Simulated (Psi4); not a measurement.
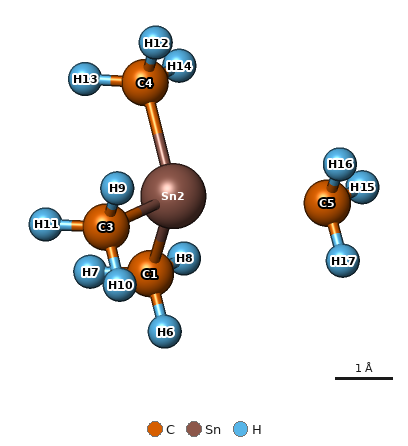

**Figure 1.** The structure (ball-and-stick view, seen at a tilt; atoms are numbered from 1 in the order of the input). Sticks mark near contacts. Bond lengths as drawn: C–H 1.09 Å and C–Sn 2.15 Å.

## Single-point calculation of C4H12Sn

- system: C4H12Sn
- method: M06-2X/def2-SVP, RKS, core potentials def2 (Psi4 1.11)

Input file (calc.inp)
```
memory 1.6 GB

molecule {
  C
  Sn 1 R2
  C 2 R3 1 A3
  C 2 R4 1 A4 3 D4
  C 2 R5 1 A5 3 D5
  H 1 R6 2 A6 3 D6
  H 1 R7 6 A7 2 D7
  H 1 R8 6 A8 7 D8
  H 3 R9 2 A9 1 D9
  H 3 R10 9 A10 2 D10
  H 3 R11 10 A11 9 D11
  H 4 R12 2 A12 1 D12
  H 4 R13 12 A13 2 D13
  H 4 R14 12 A14 13 D14
  H 5 R15 2 A15 1 D15
  H 5 R16 15 A16 2 D16
  H 5 R17 16 A17 15 D17

  R2 = 2.147626
  R3 = 2.147633
  A3 = 109.46609
  R4 = 2.147638
  A4 = 109.47408
  D4 = -119.99407
  R5 = 2.7919
  A5 = 109.46346
  D5 = 120.00301
  R6 = 1.091106
  A6 = 110.38381
  D6 = -60.24712
  R7 = 1.091111
  A7 = 108.55245
  D7 = -121.08087
  R8 = 1.091095
  A8 = 108.55315
  D8 = -117.81602
  R9 = 1.091101
  A9 = 110.36026
  D9 = 179.83849
  R10 = 1.0911
  A10 = 108.55204
  D10 = 121.07306
  R11 = 1.091108
  A11 = 108.55189
  D11 = -117.81747
  R12 = 1.091103
  A12 = 110.38088
  D12 = 179.26805
  R13 = 1.091109
  A13 = 108.5527
  D13 = 121.10926
  R14 = 1.09111
  A14 = 108.55253
  D14 = 117.81736
  R15 = 1.091104
  A15 = 110.38861
  D15 = 60.36513
  R16 = 1.0911
  A16 = 108.55264
  D16 = -121.07748
  R17 = 1.091108
  A17 = 108.55145
  D17 = 117.81642
  symmetry c1
}


energy("m06-2x/def2-SVP")
```

Machine: 1 thread of AMD EPYC (Zen 3), 128 GiB of memory available, shared host.

Run as:
```bash
psi4 -n 1 calc.inp calc.out
```

Output
```
Psi4 1.11 release

   => Loading Basis Set <=

    Name: DEF2-SVP
    Role: ORBITAL
    Keyword: BASIS

    !!!  WARNING: ECP capability is in beta. Please check occupations closely.  !!!

         ---------------------------------------------------------
                                   SCF
                              RKS Reference
                        1 Threads,   1525 MiB Core
         ---------------------------------------------------------

  ==> Geometry <==

    Molecular point group: c1
    Full point group: C1

    Geometry (in Angstrom), charge = 0, multiplicity = 1:

       Center              X                  Y                   Z               Mass
    ------------   -----------------  -----------------  -----------------  -----------------
         C           -0.043904070007    -0.025343299620    -2.165516681226    12.000000000000
         SN          -0.043904070007    -0.025343299620    -0.017890681226   119.902201630000
         C           -0.043904070007    -2.050215206216     0.697805668190    12.000000000000
         C           -1.797516982902     0.986863608190     0.698089700179    12.000000000000
         C            2.235712730734     1.290953756547     0.912386111835    12.000000000000
         H            0.844048043718    -0.532908959180    -2.545556742540     1.007825032230
         H           -0.927548844595    -0.540667546158    -2.545169216571     1.007825032230
         H           -0.048484688199     0.997444839867    -2.545479493470     1.007825032230
         H           -0.041020547534    -2.067243821358     1.788769968140     1.007825032230
         H            0.840626071201    -2.579450405734     0.340012791114     1.007825032230
         H           -0.930967820951    -2.578363193554     0.344684905709     1.007825032230
         H           -1.819028051274     0.984193846374     1.788977367594     1.007825032230
         H           -2.698266606766     0.491827105917     0.331882345793     1.007825032230
         H           -1.805675760386     2.022009410220     0.353230837760     1.007825032230
         H            2.247493517466     2.324277267404     0.562226614191     1.007825032230
         H            2.253684297983     1.293861569641     2.003334221230     1.007825032230
         H            3.136457162231     0.791882282879     0.551687066978     1.007825032230

  Running in c1 symmetry.

  Rotational constants: A =      0.08123  B =      0.06577  C =      0.06577 [cm^-1]
  Rotational constants: A =   2435.19204  B =   1971.80204  C =   1971.71727 [MHz]
  Nuclear repulsion =  274.244023928818137

  Charge       = 0
  Multiplicity = 1
  Electrons    = 58
  Nalpha       = 29
  Nbeta        = 29

  ==> Algorithm <==

  SCF Algorithm Type is DF.
  DIIS enabled.
  MOM disabled.
  Fractional occupation disabled.
  Guess Type is SAD.
  Energy threshold   = 1.00e-06
  Density threshold  = 1.00e-06
  Integral threshold = 1.00e-12

  ==> Primary Basis <==

  Basis Set: DEF2-SVP
    Blend: DEF2-SVP
    Number of shells: 70
    Number of basis functions: 142
    Number of Cartesian functions: 148
    Spherical Harmonics?: true
    Max angular momentum: 2

  Core potential: DEF2-SVP
    Number of shells: 4
    Number of ECP primitives: 18
    Number of ECP core electrons: 28
    Max angular momentum: 3

  ==> DFT Potential <==

   => LibXC <=

    Version 7.1.2

   => Composite Functional: M06-2X <=

    Deriv               =              1
    GGA                 =           TRUE
    Meta                =           TRUE

    Exchange Hybrid     =           TRUE
    MP2 Hybrid          =          FALSE

   => Exchange Functionals <=

    1.0000   XC_HYB_MGGA_X_M06_2X

   => Exact (HF) Exchange <=

    0.5400               HF

   => Correlation Functionals <=

    1.0000   XC_MGGA_C_M06_2X

   => LibXC Density Thresholds  <==

    XC_MGGA_C_M06_2X:  1.00E-12
    XC_HYB_MGGA_X_M06_2X:  1.00E-15

   => Molecular Quadrature <=

    Radial Scheme          =       TREUTLER
    Pruning Scheme         =           NONE
    Nuclear Scheme         =       TREUTLER

    Blocking Scheme        =         OCTREE
    BS radius alpha        =              1
    Pruning alpha          =              1
    Radial Points          =             75
    Spherical Points       =            302
    Total Points           =         364525
    Total Blocks           =           2720
    Max Points             =            256
    Max Functions          =            139
    Weights Tolerance      =       1.00E-15

   => Loading Basis Set <=

    Name: (DEF2-SVP AUX)
    Role: JKFIT
    Keyword: DF_BASIS_SCF

  ==> Integral Setup <==

  DFHelper Memory: AOs need 0.113 GiB; user supplied 0.113 GiB.
  SCF_SUBTYPE=INCORE selected. In-core MEM_DF algorithm will be used.
  Using in-core AOs.

  ==> MemDFJK: Density-Fitted J/K Matrices <==

    J tasked:                   Yes
    K tasked:                   Yes
    wK tasked:                   No
    Memory [MiB]:               116
    Algorithm:                 Core
    Schwarz Cutoff:           1E-12
    Mask sparsity (%):       5.4156
    Fitting Condition:        1E-10

   => Auxiliary Basis Set <=

  Basis Set: (DEF2-SVP AUX)
    Blend: DEF2-UNIVERSAL-JKFIT
    Number of shells: 218
    Number of basis functions: 734
    Number of Cartesian functions: 905
    Spherical Harmonics?: true
    Max angular momentum: 5

  Cached 33.3% of DFT collocation blocks in 0.759 [GiB].

  Minimum eigenvalue in the overlap matrix is 9.4665175858E-03.
  Reciprocal condition number of the overlap matrix is 1.7493845172E-03.
    Using symmetric orthogonalization.

  ==> Pre-Iterations <==

  SCF Guess: Superposition of Atomic Densities via on-the-fly atomic UHF (no occupation information).

   -------------------------
    Irrep   Nso     Nmo
   -------------------------
     A        142     142
   -------------------------
    Total     142     142
   -------------------------

  ==> Iterations <==

                           Total Energy        Delta E     RMS |[F,P]|

   @DF-RKS iter SAD:  -371.26006704380512   -3.71260e+02   0.00000e+00
   @DF-RKS iter   1:  -372.99850853377046   -1.73844e+00   7.39305e-03 DIIS/ADIIS
   @DF-RKS iter   2:  -373.09732585623448   -9.88173e-02   6.47564e-03 DIIS/ADIIS
   @DF-RKS iter   3:  -373.59973266641816   -5.02407e-01   6.62706e-04 DIIS/ADIIS
   @DF-RKS iter   4:  -373.60344967971048   -3.71701e-03   2.80965e-04 DIIS/ADIIS
   @DF-RKS iter   5:  -373.60437598651464   -9.26307e-04   7.96026e-05 DIIS
   @DF-RKS iter   6:  -373.60444625133198   -7.02648e-05   1.03793e-05 DIIS
   @DF-RKS iter   7:  -373.60444761179104   -1.36046e-06   3.48923e-06 DIIS
   @DF-RKS iter   8:  -373.60444777015738   -1.58366e-07   6.70180e-07 DIIS
  Energy and wave function converged.

  ==> Post-Iterations <==

   Electrons on quadrature grid:
      Ntotal   =   57.9999885261 ; deviation = -1.147e-05

    Orbital Energies [Eh]
    ---------------------

    Doubly Occupied:

       1A    -10.539441     2A    -10.539283     3A    -10.539272
       4A    -10.533174     5A     -5.317397     6A     -3.632966
       7A     -3.630520     8A     -3.630514     9A     -1.144194
      10A     -1.144193    11A     -1.142259    12A     -1.139676
      13A     -1.139671    14A     -0.778431    15A     -0.756085
      16A     -0.756042    17A     -0.722086    18A     -0.496960
      19A     -0.471166    20A     -0.467174    21A     -0.467106
      22A     -0.459052    23A     -0.458978    24A     -0.454012
      25A     -0.429888    26A     -0.429870    27A     -0.332632
      28A     -0.332598    29A     -0.271461

    Virtual:

      30A      0.023400    31A      0.072369    32A      0.084099
      33A      0.084159    34A      0.125955    35A      0.149317
      36A      0.161157    37A      0.161196    38A      0.170765
      39A      0.178777    40A      0.178807    41A      0.188568
      42A      0.188684    43A      0.199941    44A      0.207919
      45A      0.207927    46A      0.313080    47A      0.341577
      48A      0.341732    49A      0.360590    50A      0.360744
      51A      0.373039    52A      0.507096    53A      0.507134
      54A      0.516735    55A      0.548613    56A      0.548762
      57A      0.577553    58A      0.601378    59A      0.642826
      60A      0.643421    61A      0.654619    62A      0.654745
      63A      0.655613    64A      0.661537    65A      0.699284
      66A      0.708780    67A      0.708946    68A      0.730695
      69A      0.740195    70A      0.740236    71A      0.746613
      72A      0.753265    73A      0.753559    74A      0.778885
      75A      0.778952    76A      0.783990    77A      0.797478
      78A      0.797569    79A      0.935836    80A      0.962849
      81A      0.962943    82A      0.996840    83A      1.223421
      84A      1.243629    85A      1.243790    86A      1.298557
      87A      1.298694    88A      1.359995    89A      1.360317
      90A      1.367968    91A      1.585350    92A      1.585457
      93A      1.585518    94A      1.611996    95A      1.680805
      96A      1.766123    97A      1.779731    98A      1.779859
      99A      1.780454   100A      1.780486   101A      1.787283
     102A      1.796501   103A      1.796571   104A      1.807236
     105A      1.854629   106A      1.854750   107A      1.984606
     108A      1.990480   109A      1.990596   110A      1.996932
     111A      2.015696   112A      2.015824   113A      2.024689
     114A      2.024885   115A      2.216317   116A      2.248739
     117A      2.248774   118A      2.272296   119A      2.441472
     120A      2.441670   121A      2.466550   122A      2.468250
     123A      2.468371   124A      2.472391   125A      2.493934
     126A      2.494050   127A      2.696295   128A      2.706126
     129A      2.706168   130A      2.718920   131A      2.925114
     132A      2.925184   133A      2.934328   134A      2.951709
     135A      2.952146   136A      2.971936   137A      2.972369
     138A      2.973572   139A     14.885053   140A     15.437010
     141A     15.437027   142A     51.890177

    Final Occupation by Irrep:
              A
    DOCC [    29 ]
    NA   [    29 ]
    NB   [    29 ]

  @DF-RKS Final Energy:  -373.60444777015738

   => Energetics <=

    Nuclear Repulsion Energy =            274.2440239288181374
    One-Electron Energy =               -1133.9723747034458938
    Two-Electron Energy =                 507.4359549176577389
    DFT Exchange-Correlation Energy =     -21.3120519131873749
    Empirical Dispersion Energy =           0.0000000000000000
    VV10 Nonlocal Energy =                  0.0000000000000000
    Total Energy =                       -373.6044477701573783

Computation Completed

Properties will be evaluated at   0.000000,   0.000000,   0.000000 [a0]

Properties computed using the SCF density matrix

 Multipole Moments:

 ------------------------------------------------------------------------------------
     Multipole            Electronic (a.u.)      Nuclear  (a.u.)        Total (a.u.)
 ------------------------------------------------------------------------------------

 L = 1.  Multiply by 2.5417464519 to convert [e a0] to [Debye]
 Dipole X            :         -4.6207950            4.1342538           -0.4865412
 Dipole Y            :         -2.6682077            2.3864651           -0.2817426
 Dipole Z            :         -1.8840917            1.6848694           -0.1992224
 Magnitude           :                                                    0.5964820

 ------------------------------------------------------------------------------------

	total time  =         35 seconds =       0.58 minutes

    Psi4 run time: 0:00:34.47
```

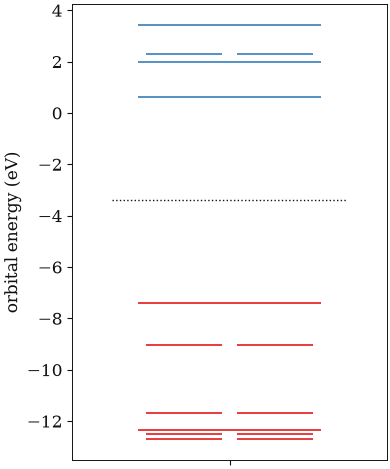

**Figure 2.** Orbital energies near the frontier; the dotted line parts filled from empty levels, and levels within 0.02 eV of each other stand side by side. Highest filled −7.39 eV, lowest empty 0.64 eV, 8.03 eV apart.

Key numbers

| quantity | value |
| --- | --- |
| outcome | converged |
| total energy | −373.604448 hartree |
| basis functions | 142 |
| HOMO | −7.39 eV |
| LUMO | 0.64 eV |
| dipole moment | 1.52 D |
| wall time | 36 s |
| peak memory | 1.1 GiB |
